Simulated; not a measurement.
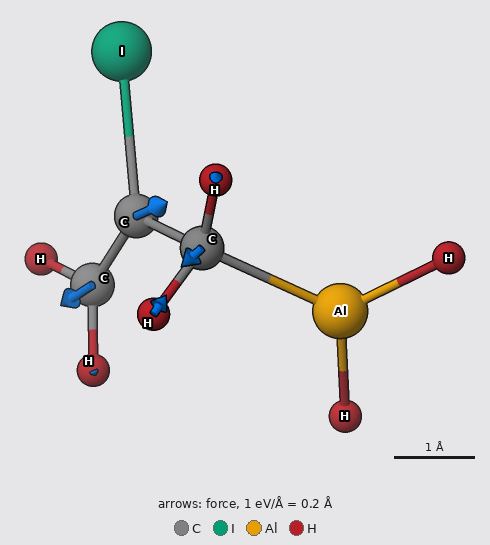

Starting geometry of C$_{3}$H$_{6}$AlI (coarse preliminary run) with the computed forces as blue arrows. Style: ball-and-stick. Shown at a tilt.

The start comes from a force field.

The calculation used an electronic-structure code, RKS PBE-D4/def2-SVP. Set-up: force threshold 0.03 eV/Å; at most 200 steps.

> What follows when this structure is relaxed?

It isn't relaxed: the largest force vector, on a C atom, is 3.51 eV/Å. The final displacements have little in common with the starting forces (cosine between the two patterns 0.00). The largest move after the best rigid fit is that of the I atom, 1.71 Å. Largest moves by element: I 1.71 Å, H 1.19 Å, C 0.50 Å, Al 0.46 Å. Among the contacts that change: Al–I 4.393 → 2.936 Å, C–I 2.116 → 2.212 Å, C–C 1.550 → 1.474 Å, C–H 1.175 → 1.110 Å. New bonds form: Al–I (4.39 → 2.94 Å). Bond angles that change, for instance: C–C–C 123.2° → 134.0°, I–C–C 117.9° → 108.2°, Al–C–H 108.2° → 117.7°. Among other motions, groups turn about C–C by about 55°. Over 18 accepted moves (20 points after the start) the energy falls by 11.4 kcal/mol. Largest force component: 3.2 eV/Å at the start, 0.023 eV/Å at the end. The line search rejected the trial steps at points 15, 19 of the run, counted from 0. Cost: 31 s on 4 threads of Arm Neoverse V1, on a shared host.
